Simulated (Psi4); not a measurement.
# SiHF3: energy and gradient calculation

The run: energy and gradient calculation of SiHF3. Method and program: HF/may-cc-pVTZ, RHF (Psi4 1.11).

The geometry comes from this level: GFN2-xTB.

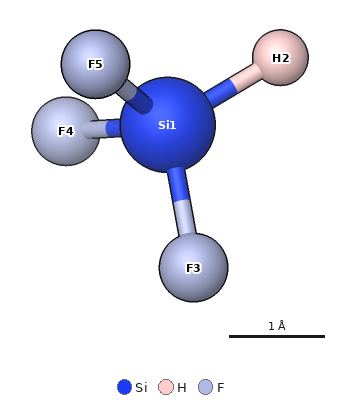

The structure as given in the input (ball-and-stick view, seen at a tilt; atoms are numbered from 1 in the order of the input). Bond lengths as drawn: F–Si 1.58 Å and H–Si 1.43 Å.

Input (input.in)
```
memory 1600 MB

molecule {
  0 1
  Si     0.000340    -0.000830     0.089700
  H      0.013020    -0.018610     1.516860
  F      1.447640     0.010870    -0.544430
  F     -0.734060     1.260040    -0.516490
  F     -0.726940    -1.251460    -0.545640
  symmetry c1
  no_reorient
  no_com
}

set s_orthogonalization symmetric

result = gradient('scf/may-cc-pVTZ')
```

Hardware: 1 thread of Intel Xeon (Sapphire Rapids), 16 GiB of memory available, shared host.

Command:
```bash
psi4 -i input.in -o input.out -n 1
```

What the program printed
```
Psi4 1.11 release

gradient() will perform analytic gradient computation.

   => Loading Basis Set <=

    Name: MAY-CC-PVTZ
    Role: ORBITAL
    Keyword: BASIS

         ---------------------------------------------------------
                                   SCF
                              RHF Reference
                        1 Threads,   1525 MiB Core
         ---------------------------------------------------------

  ==> Geometry <==

    Molecular point group: c1
    Full point group: C1

    Geometry (in Angstrom), charge = 0, multiplicity = 1:

       Center              X                  Y                   Z               Mass
    ------------   -----------------  -----------------  -----------------  -----------------
         SI           0.000340000000    -0.000830000000     0.089700000000    27.976926534650
         H            0.013020000000    -0.018610000000     1.516860000000     1.007825032230
         F            1.447640000000     0.010870000000    -0.544430000000    18.998403162730
         F           -0.734060000000     1.260040000000    -0.516490000000    18.998403162730
         F           -0.726940000000    -1.251460000000    -0.545640000000    18.998403162730

  Running in c1 symmetry.

  Rotational constants: A =      0.21388  B =      0.21343  C =      0.14046 [cm^-1]
  Rotational constants: A =   6411.90653  B =   6398.36526  C =   4210.84922 [MHz]
  Nuclear repulsion =  188.627846615788286

  Charge       = 0
  Multiplicity = 1
  Electrons    = 42
  Nalpha       = 21
  Nbeta        = 21

  ==> Algorithm <==

  SCF Algorithm Type is DF.
  DIIS enabled.
  MOM disabled.
  Fractional occupation disabled.
  Guess Type is SAD.
  Energy threshold   = 1.00e-08
  Density threshold  = 1.00e-08
  Integral threshold = 1.00e-12

  ==> Primary Basis <==

  Basis Set: MAY-CC-PVTZ
    Blend: MAY-CC-PVTZ
    Number of shells: 56
    Number of basis functions: 154
    Number of Cartesian functions: 175
    Spherical Harmonics?: true
    Max angular momentum: 3

   => Loading Basis Set <=

    Name: (MAY-CC-PVTZ AUX)
    Role: JKFIT
    Keyword: DF_BASIS_SCF

  ==> Integral Setup <==

  DFHelper Memory: AOs need 0.080 GiB; user supplied 1.118 GiB.
  SCF_SUBTYPE=INCORE selected. In-core MEM_DF algorithm will be used.
  Using in-core AOs.

  ==> MemDFJK: Density-Fitted J/K Matrices <==

    J tasked:                   Yes
    K tasked:                   Yes
    wK tasked:                   No
    Memory [MiB]:              1144
    Algorithm:                 Core
    Schwarz Cutoff:           1E-12
    Mask sparsity (%):       1.5686
    Fitting Condition:        1E-10

   => Auxiliary Basis Set <=

  Basis Set: (MAY-CC-PVTZ AUX)
    Blend: MAY-CC-PVTZ-JKFIT
    Number of shells: 134
    Number of basis functions: 424
    Number of Cartesian functions: 508
    Spherical Harmonics?: true
    Max angular momentum: 4

    Using symmetric orthogonalization.
  Minimum eigenvalue in the overlap matrix is 4.1697505208E-04.
  Reciprocal condition number of the overlap matrix is 5.7110726809E-05.

  ==> Pre-Iterations <==

  SCF Guess: Superposition of Atomic Densities via on-the-fly atomic UHF (no occupation information).

   -------------------------
    Irrep   Nso     Nmo
   -------------------------
     A        154     154
   -------------------------
    Total     154     154
   -------------------------

  ==> Iterations <==

                           Total Energy        Delta E     RMS |[F,P]|

   @DF-RHF iter SAD:  -587.18239699993853   -5.87182e+02   0.00000e+00
   @DF-RHF iter   1:  -588.09074141150927   -9.08344e-01   3.35419e-03 ADIIS/DIIS
   @DF-RHF iter   2:  -588.14738895862672   -5.66475e-02   2.21556e-03 ADIIS/DIIS
   @DF-RHF iter   3:  -588.17598929744440   -2.86003e-02   1.25451e-04 ADIIS/DIIS
   @DF-RHF iter   4:  -588.17626503075394   -2.75733e-04   2.38726e-05 DIIS
   @DF-RHF iter   5:  -588.17627462644623   -9.59569e-06   5.76630e-06 DIIS
   @DF-RHF iter   6:  -588.17627537540909   -7.48963e-07   1.38214e-06 DIIS
   @DF-RHF iter   7:  -588.17627542450634   -4.90973e-08   2.42668e-07 DIIS
   @DF-RHF iter   8:  -588.17627542579930   -1.29296e-09   6.14682e-08 DIIS
   @DF-RHF iter   9:  -588.17627542585603   -5.67297e-11   2.24238e-08 DIIS
   @DF-RHF iter  10:  -588.17627542586069   -4.66116e-12   4.43605e-09 DIIS
  Energy and wave function converged.

  ==> Post-Iterations <==

    Orbital Energies [Eh]
    ---------------------

    Doubly Occupied:

       1A    -68.900298     2A    -26.318030     3A    -26.317974
       4A    -26.317961     5A     -6.237385     6A     -4.345648
       7A     -4.345643     8A     -4.344279     9A     -1.641583
      10A     -1.611347    11A     -1.611293    12A     -0.834184
      13A     -0.749695    14A     -0.749585    15A     -0.735120
      16A     -0.698601    17A     -0.698473    18A     -0.669343
      19A     -0.669265    20A     -0.653565    21A     -0.582635

    Virtual:

      22A      0.050216    23A      0.050700    24A      0.050734
      25A      0.067719    26A      0.167471    27A      0.167654
      28A      0.199716    29A      0.207310    30A      0.207332
      31A      0.227347    32A      0.227403    33A      0.229351
      34A      0.246483    35A      0.286633    36A      0.286677
      37A      0.293661    38A      0.330492    39A      0.397135
      40A      0.430249    41A      0.430324    42A      0.479031
      43A      0.484507    44A      0.484515    45A      0.530582
      46A      0.537660    47A      0.537903    48A      0.638860
      49A      0.741416    50A      0.796440    51A      0.796735
      52A      1.030467    53A      1.031360    54A      1.118464
      55A      1.136102    56A      1.136318    57A      1.179573
      58A      1.179652    59A      1.209270    60A      1.234334
      61A      1.238867    62A      1.239132    63A      1.263399
      64A      1.263809    65A      1.308284    66A      1.342526
      67A      1.366971    68A      1.367254    69A      1.416634
      70A      1.491435    71A      1.493084    72A      1.652342
      73A      1.687533    74A      1.687986    75A      1.787001
      76A      1.979807    77A      1.979948    78A      2.053842
      79A      2.243939    80A      2.282227    81A      2.282322
      82A      2.372858    83A      2.373422    84A      2.480627
      85A      2.742163    86A      2.791145    87A      2.791905
      88A      2.818566    89A      2.851045    90A      2.942855
      91A      2.943965    92A      3.051594    93A      3.052817
      94A      3.056131    95A      3.256414    96A      3.446107
      97A      3.446221    98A      3.648147    99A      3.648964
     100A      3.932223   101A      3.932728   102A      4.277800
     103A      4.278444   104A      4.287032   105A      4.595627
     106A      5.174590   107A      5.264152   108A      5.264220
     109A      5.302243   110A      5.312832   111A      5.313994
     112A      5.314259   113A      5.792491   114A      5.792729
     115A      5.901665   116A      7.324478   117A      7.342225
     118A      7.342291   119A      7.355544   120A      7.355585
     121A      7.362677   122A      7.363052   123A      7.363076
     124A      7.385590   125A      7.385630   126A      7.386003
     127A      7.405140   128A      7.415280   129A      7.415605
     130A      7.423713   131A      7.441383   132A      7.459066
     133A      7.459280   134A      7.501339   135A      7.511506
     136A      7.511831   137A      8.857744   138A      8.873596
     139A      8.873620   140A      8.927347   141A      8.927589
     142A      9.006543   143A      9.196699   144A      9.197472
     145A      9.201343   146A      9.238477   147A      9.315974
     148A      9.317280   149A      9.434319   150A      9.502524
     151A      9.502684   152A     11.982967   153A     11.983255
     154A     12.107998

    Final Occupation by Irrep:
              A
    DOCC [    21 ]
    NA   [    21 ]
    NB   [    21 ]

  @DF-RHF Final Energy:  -588.17627542586069

   => Energetics <=

    Nuclear Repulsion Energy =            188.6278466157882860
    One-Electron Energy =               -1195.5444286592576191
    Two-Electron Energy =                 418.7403066176085531
    Total Energy =                       -588.1762754258608084

Computation Completed

Properties will be evaluated at   0.000000,   0.000000,   0.000000 [a0]

Properties computed using the SCF density matrix

 Multipole Moments:

 ------------------------------------------------------------------------------------
     Multipole            Electronic (a.u.)      Nuclear  (a.u.)        Total (a.u.)
 ------------------------------------------------------------------------------------

 L = 1.  Multiply by 2.5417464519 to convert [e a0] to [Debye]
 Dipole X            :          0.1996473           -0.1936213            0.0060259
 Dipole Y            :         -0.2831591            0.2736701           -0.0094890
 Dipole Z            :         22.9384922          -22.0840576            0.8544346
 Magnitude           :                                                    0.8545085

 ------------------------------------------------------------------------------------

	total time  =          3 seconds =       0.05 minutes

         ------------------------------------------------------------
                                   SCF GRAD
         ------------------------------------------------------------

  ==> Geometry <==

    Molecular point group: c1
    Full point group: C1

    Geometry (in Angstrom), charge = 0, multiplicity = 1:

       Center              X                  Y                   Z               Mass
    ------------   -----------------  -----------------  -----------------  -----------------
         SI           0.000340000000    -0.000830000000     0.089700000000    27.976926534650
         H            0.013020000000    -0.018610000000     1.516860000000     1.007825032230
         F            1.447640000000     0.010870000000    -0.544430000000    18.998403162730
         F           -0.734060000000     1.260040000000    -0.516490000000    18.998403162730
         F           -0.726940000000    -1.251460000000    -0.545640000000    18.998403162730

  Nuclear repulsion =  188.627846615788286

  ==> Basis Set <==

  Basis Set: MAY-CC-PVTZ
    Blend: MAY-CC-PVTZ
    Number of shells: 56
    Number of basis functions: 154
    Number of Cartesian functions: 175
    Spherical Harmonics?: true
    Max angular momentum: 3

  ==> DFJKGrad: Density-Fitted SCF Gradients <==

    Gradient:                    1
    J tasked:                  Yes
    K tasked:                  Yes
    wK tasked:                  No
    Integrals threads:           1
    Memory [MiB]:             1144
    Schwarz Cutoff:          1E-12
    Fitting Condition:       1E-10

   => Auxiliary Basis Set <=

  Basis Set: (MAY-CC-PVTZ AUX)
    Blend: MAY-CC-PVTZ-JKFIT
    Number of shells: 134
    Number of basis functions: 424
    Number of Cartesian functions: 508
    Spherical Harmonics?: true
    Max angular momentum: 4

  -Total Gradient:
     Atom            X                  Y                   Z
    ------   -----------------  -----------------  -----------------
       1        0.000252792556    -0.000477876109     0.046760910353
       2        0.000088972069     0.000048837221    -0.009041883424
       3        0.011787301220     0.000179525776    -0.012520095795
       4       -0.006091592317     0.010212357016    -0.012515945935
       5       -0.006037473525    -0.009962843906    -0.012682985202

	total time  =          1 seconds =       0.02 minutes

    Psi4 run time: 0:00:03.96
```

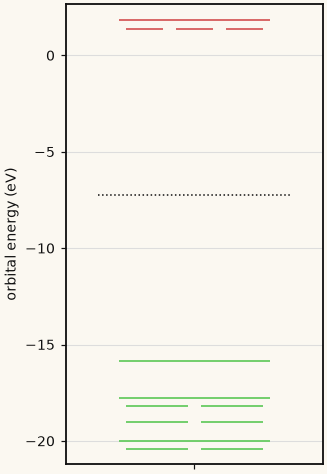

Orbital energies near the frontier; the dotted line parts filled from empty levels, and levels within 0.02 eV of each other stand side by side. Highest filled −15.85 eV, lowest empty 1.37 eV, 17.22 eV apart.

Key numbers

| quantity | value |
| --- | --- |
| outcome | converged |
| total energy | −588.176275 hartree |
| basis functions | 154 |
| largest force | 2.405 eV/Å |
| HOMO | −15.85 eV |
| LUMO | 1.37 eV |
| dipole moment | 2.17 D |
| wall time | 5.1 s |
| peak memory | 0.36 GiB |

Notes

Settings chosen away from the usual ones: s_orthogonalization set to symmetric.
